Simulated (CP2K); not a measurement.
# C4H6Ge (SMILES C1=[CH][GeH2][CH]=C1) at GFN1-xTB

What is the vertical singlet–triplet gap of C4H6Ge at GFN1-xTB? 

The results are computed with CP2K 2026.2.

### 1 The molecule

C4H6Ge has 11 atoms, charge 0, and is taken as a singlet. SMILES: `C1=[CH][GeH2][CH]=C1`. The coordinates come from a PBE0-D4/def2-TZVP relaxation.

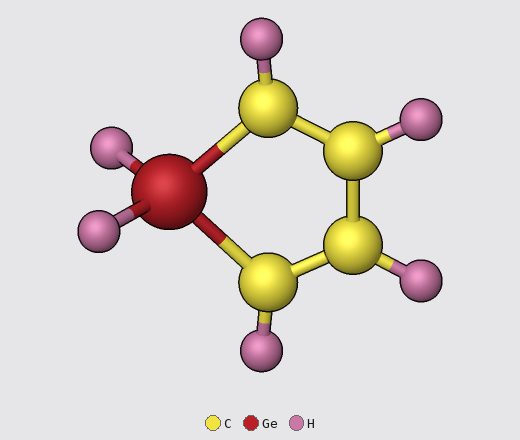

The structure, seen from a chosen angle (carbon yellow, germanium red, hydrogen pink).

### 2 Energy and forces at GFN1-xTB

File gas.inp:

```
&FORCE_EVAL
    METHOD Quickstep
    &DFT
        &QS
            METHOD XTB
            EPS_DEFAULT 1.0E-10
            &XTB
                GFN_TYPE 1
                CHECK_ATOMIC_CHARGES F
            &END XTB
        &END QS
        &POISSON
            PERIODIC NONE
            POISSON_SOLVER ANALYTIC
        &END POISSON
        &SCF
            SCF_GUESS ATOMIC
            EPS_SCF 1.0E-06
            MAX_SCF 100
            ADDED_MOS 8
            &DIAGONALIZATION
                ALGORITHM STANDARD
            &END DIAGONALIZATION
            &MIXING
                METHOD BROYDEN_MIXING
                ALPHA 0.4
                NBUFFER 8
            &END MIXING
        &END SCF
        &PRINT
            &MOMENTS
                PERIODIC F
                REFERENCE COM
                MAX_MOMENT 1
            &END MOMENTS
            &MO ON
                ENERGIES T
                OCCUPATION_NUMBERS T
                NDIGITS 6
                &EACH
                    QS_SCF 0
                &END EACH
                ADD_LAST NUMERIC
            &END MO
            &HIRSHFELD OFF
            &END HIRSHFELD
        &END PRINT
    &END DFT
    &SUBSYS
        &CELL
            ABC 12.3 11.1 12.5
            PERIODIC NONE
        &END CELL
        &COORD
            SCALED T
            C    0.40594309   0.53378829   0.44608400
            C    0.41995935   0.47337387   0.53774000
            Ge   0.57343902   0.48286937   0.57347600
            C    0.59825203   0.57745495   0.44500400
            C    0.50208943   0.58992342   0.39606800
            H    0.32719512   0.54303153   0.40743600
            H    0.35404065   0.42953604   0.57979600
            H    0.63230894   0.36064414   0.57486800
            H    0.59786992   0.55000450   0.67838000
            H    0.67280488   0.61559910   0.41398000
            H    0.49217886   0.63935586   0.32162000
        &END COORD
    &END SUBSYS
    &PRINT
        &FORCES ON
        &END FORCES
    &END PRINT
&END FORCE_EVAL
&GLOBAL
    PROJECT gas
    RUN_TYPE ENERGY_FORCE
    PRINT_LEVEL MEDIUM
&END GLOBAL
```

On the command line:

```console
OMP_NUM_THREADS=1 cp2k.psmp gas.inp > gas.out
```

The log of the run, shortened:

```text
CP2K| version string:                                       CP2K version 2026.2
[...]
 GLOBAL| Method name                                                        CP2K
[...]
 GLOBAL| Run type                                                   ENERGY_FORCE
[...]
                             - Atoms:                                         11
[...]
                             - Spherical basis functions:                     37
[...]
 Number of electrons:                                                         26
[...]
     1 NoMix/Diag. 0.40E+00    0.0     1.40013029       -13.1199844079 -1.31E+01
[...]
    81 Broy./Diag. 0.40E+00    0.0     0.00000040       -13.2799634888  1.24E-06
  *** SCF run converged in    81 steps ***
[...]
 TB_DIPOLE| Moment [Debye]         -0.39876865       0.23827575      -0.51688392
 TB_DIPOLE| Derivative [a.u.]       0.00000000       0.00000000       0.00000000
[...]
 ENERGY| Total FORCE_EVAL ( QS ) energy [hartree]            -13.279963528199703
 FORCES| Atomic forces [hartree/bohr]
 FORCES|   Atom     x               y               z               |f|
 FORCES|      1 -2.02094743E-03  5.27468429E-03 -9.19372897E-03   1.07903279E-02
 FORCES|      2  8.50700136E-03 -3.15761512E-03  7.93192024E-03   1.20521767E-02
 FORCES|      3  9.01528536E-03 -5.39763431E-03  1.16754837E-02   1.57075379E-02
 FORCES|      4  5.01019568E-03 -4.93499776E-03  9.66107268E-03   1.19495853E-02
 FORCES|      5 -9.13009228E-03  1.42156771E-03 -5.27781774E-03   1.06411841E-02
 FORCES|      6  1.14928958E-03  1.24286903E-03 -1.65828961E-03   2.36970766E-03
 FORCES|      7 -1.92399686E-03  5.66607053E-05 -7.36533999E-04   2.06093588E-03
 FORCES|      8 -6.30770391E-03  1.31364837E-02  1.16878962E-03   1.46191792E-02
 FORCES|      9 -2.01035063E-03 -8.16790383E-03 -1.19484470E-02   1.46123765E-02
 FORCES|     10  5.46212637E-06  1.08302202E-03 -1.74989324E-03   2.05793413E-03
 FORCES|     11 -2.29414301E-03 -5.57136424E-04  1.27444305E-04   2.36426208E-03
 FORCES| Sum     4.33680869E-19  2.94577730E-16 -5.06566360E-16
 FORCES| Total atomic force                                       5.85991215E-16
[...]
```

Run time: 0.64 s. Hardware: 1 thread of Arm Neoverse N1, shared host; peak memory 0.15 GiB.

### 3 The triplet, same level

File job.inp:

```
&global
  project_name job
  run_type ENERGY_FORCE
  print_level MEDIUM
&end global

&force_eval
  method Quickstep
  &dft
    multiplicity 3
    unrestricted_kohn_sham T
    &qs
      method XTB
      eps_default 1.0E-10
      &xtb
        gfn_type 1
        check_atomic_charges F
      &end xtb
    &end qs
    &poisson
      periodic NONE
      poisson_solver ANALYTIC
    &end poisson
    &scf
      scf_guess ATOMIC
      eps_scf 1.0E-06
      max_scf 150
      added_mos 8
      &diagonalization
        algorithm STANDARD
      &end diagonalization
      &mixing
        method BROYDEN_MIXING
        alpha 0.2
        nbuffer 8
      &end mixing
    &end scf
    &print
      &moments
        periodic F
        reference COM
        max_moment 1
      &end moments
      &mo ON
        energies T
        occupation_numbers T
        ndigits 6
        &each
          qs_scf 0
        &end each
        add_last NUMERIC
      &end mo
      &hirshfeld OFF
      &end hirshfeld
    &end print
  &end dft
  &subsys
    &cell
      abc 12.3 11.1 12.5
      periodic NONE
    &end cell
    &coord
      SCALED T
      C    0.40594309   0.53378829   0.44608400
      C    0.41995935   0.47337387   0.53774000
      Ge   0.57343902   0.48286937   0.57347600
      C    0.59825203   0.57745495   0.44500400
      C    0.50208943   0.58992342   0.39606800
      H    0.32719512   0.54303153   0.40743600
      H    0.35404065   0.42953604   0.57979600
      H    0.63230894   0.36064414   0.57486800
      H    0.59786992   0.55000450   0.67838000
      H    0.67280488   0.61559910   0.41398000
      H    0.49217886   0.63935586   0.32162000
    &end coord
  &end subsys
  &print
    &forces ON
    &end forces
  &end print
&end force_eval
```

On the command line:

```console
OMP_NUM_THREADS=1 cp2k.psmp -i job.inp -o job.out
```

The log of the run, shortened:

```text
CP2K| version string:                                       CP2K version 2026.2
[...]
 GLOBAL| Method name                                                        CP2K
[...]
 GLOBAL| Run type                                                   ENERGY_FORCE
[...]
                             - Atoms:                                         11
[...]
                             - Spherical basis functions:                     37
[...]
 Number of electrons:                                                         14
[...]
     1 NoMix/Diag. 0.20E+00    0.0     0.80892652       -12.9948575987 -1.30E+01
[...]
    50 Broy./Diag. 0.20E+00    0.0     0.00000040       -13.1511589325 -6.53E-07
  *** SCF run converged in    50 steps ***
[...]
 TB_DIPOLE| Moment [Debye]         -0.46638948       0.27856987      -0.60463522
 TB_DIPOLE| Derivative [a.u.]       0.00000000       0.00000000       0.00000000
[...]
 ENERGY| Total FORCE_EVAL ( QS ) energy [hartree]            -13.151158888758799
 FORCES| Atomic forces [hartree/bohr]
 FORCES|   Atom     x               y               z               |f|
 FORCES|      1  2.79327358E-02  7.65571183E-02 -1.15216143E-01   1.41124022E-01
 FORCES|      2  3.01193252E-02 -4.44283891E-02  8.20277946E-02   9.80286417E-02
 FORCES|      3  8.38394270E-03 -5.00775541E-03  1.08656428E-02   1.46092540E-02
 FORCES|      4  7.71290150E-02 -1.96126466E-02  5.70951035E-02   9.79458611E-02
 FORCES|      5 -1.37911877E-01 -1.08923677E-02 -2.74144425E-02   1.41031490E-01
 FORCES|      6  1.20849565E-03  1.23564824E-03 -1.61493286E-03   2.36543789E-03
 FORCES|      7 -1.95715829E-03  9.16934686E-05 -8.02100896E-04   2.11713063E-03
 FORCES|      8 -3.03518170E-03  9.42973733E-03  3.66281102E-03   1.05616504E-02
 FORCES|      9  4.59794970E-04 -7.88680959E-03 -6.99219340E-03   1.05500685E-02
 FORCES|     10 -5.08435776E-05  1.09244835E-03 -1.80930101E-03   2.11414252E-03
 FORCES|     11 -2.27824842E-03 -5.78677296E-04  1.97761675E-04   2.35889656E-03
 FORCES| Sum     6.80878964E-16  1.02023424E-16  8.58417070E-17
 FORCES| Total atomic force                                       6.93811027E-16
[...]
```

Run time: 0.66 s. Hardware: 1 thread of Arm Neoverse N1, shared host; peak memory 0.15 GiB.

### 4 What came out

Level: GFN1-xTB.

| quantity | value |
| --- | --- |
| singlet: total energy | -13.27996 Eh |
| singlet: dipole moment (from atomic charges alone) | 0.69 D |
| singlet: HOMO energy | -11.77 eV |
| singlet: LUMO energy | -8.27 eV |
| singlet: HOMO–LUMO gap | 3.49 eV |
| singlet: dispersion energy | -10.72 kJ/mol |
| singlet: largest force on an atom | 0.808 eV/Å |
| triplet: total energy | -13.15116 Eh |
| triplet: dipole moment (from atomic charges alone) | 0.81 D |
| triplet: HOMO energy (highest over α and β) | -8.33 eV |
| triplet: dispersion energy | -10.72 kJ/mol |
| triplet: largest force on an atom | 7.257 eV/Å |
| vertical energy of the triplet above the singlet | 3.505 eV |

**Reading.** The method runs without spin polarisation, so open shells lack the exchange term that lowers high spin: such gaps come out too high and can have the wrong sign. The largest force (singlet) is 0.81 eV/Å: the shape isn't a stationary point for this species at this level. At this shape the triplet lies 3.50 eV (81 kcal/mol) above the singlet. Mulliken charges (singlet) run from -0.11 on C4 to +0.11 on Ge3.
